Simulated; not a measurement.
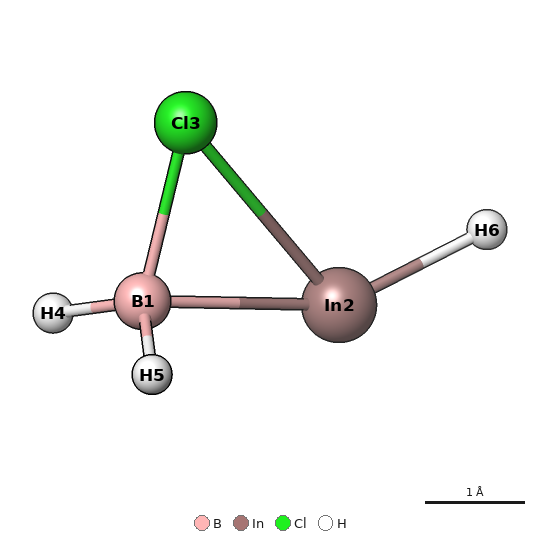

The view is orthographic, and the bar gives the scale. Computed geometry: PBE-D4/def2-SVP optimisation. No frequency run is at hand to confirm it as a minimum.

Give an XYZ file in the frame of the picture: x to the right, y up, z towards the viewer, origin at the mean of the atomic positions.

```xyz
6
BClH3In
B   -0.85  -0.27   0.39
In   1.14  -0.31  -0.76
Cl  -0.41   1.54   0.78
H   -1.76  -0.39  -0.41
H   -0.75  -1.02   1.35
H    2.64   0.45  -1.34
```

The calculation behind this (6 atoms in its input) took 26 s of wall time on 2 threads of Arm Neoverse V1. The host was shared with other jobs. The program was a development build.
